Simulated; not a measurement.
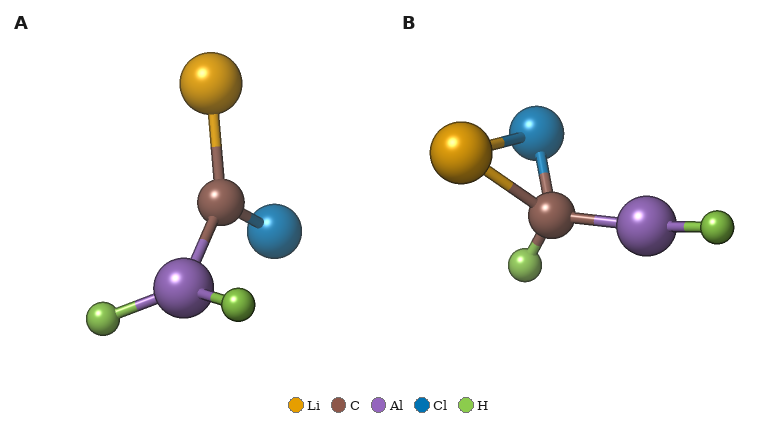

2 stationary structures of one formula. State: charge +1, singlet. Geometries: PBE0-D4/def2-TZVP. Electronic energies: RHF-CCSD(T) (frozen core)/def2-TZVPP, without zero-point energy. No frequency run is at hand to confirm each as a minimum.

### Which structure is the most stable?

B is lowest (C1); A lies 1.558 eV above it (Cs).

Give E(B) − E(A) in eV at these levels too: PBE0-D4/def2-TZVPP; PBE0-D4/def2-TZVP; B3LYP-D4/def2-TZVPP; PBE-D4/def2-TZVPP; RHF-CCSD(T) (frozen core)/def2-TZVPP; r2SCAN-D4/def2-TZVPP; ωB97M-V/def2-TZVPP.

```
                               level  E(B) − E(A) (eV)
                  PBE0-D4/def2-TZVPP            −1.752
                   PBE0-D4/def2-TZVP            −1.736
                 B3LYP-D4/def2-TZVPP            −1.604
                   PBE-D4/def2-TZVPP            −1.740
RHF-CCSD(T) (frozen core)/def2-TZVPP            −1.558
                r2SCAN-D4/def2-TZVPP            −1.698
                  ωB97M-V/def2-TZVPP            −1.625
```

Time and hardware: 14 timed runs behind this (inputs of 6 atoms) took 1.1 to 14 s of wall time each (median 2.2 s), on 2 threads of Intel Xeon 6975P-C. The hosts were shared, so the times are rough. The program was a development build.
